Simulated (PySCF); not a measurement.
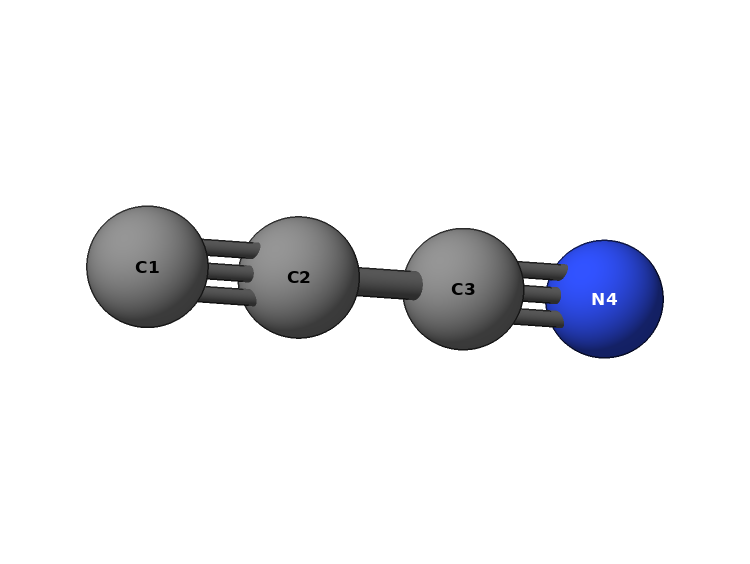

The questions are on isotropic NMR shieldings of the C atoms. State: charge −1, singlet. The computed structure is the end point of a PBE0-D3(BJ)/def2-SVP optimisation. No frequency run is at hand to confirm it as a minimum. Method: GIAO PBE0/pcSseg-1 NMR shielding, non-relativistic, IEF-PCM methanol (PySCF 2.14.0).

List the isotropic NMR shieldings of the C atoms.

| atom | σ (ppm) |
| --- | --- |
| C1 | −22.0 |
| C2 | 99.1 |
| C3 | 72.4 |

Timing: the PBE0/pcSseg-1 NMR shielding run behind this (4 atoms in its input) took 4.8 s (wall time) on one thread (processor not recorded).
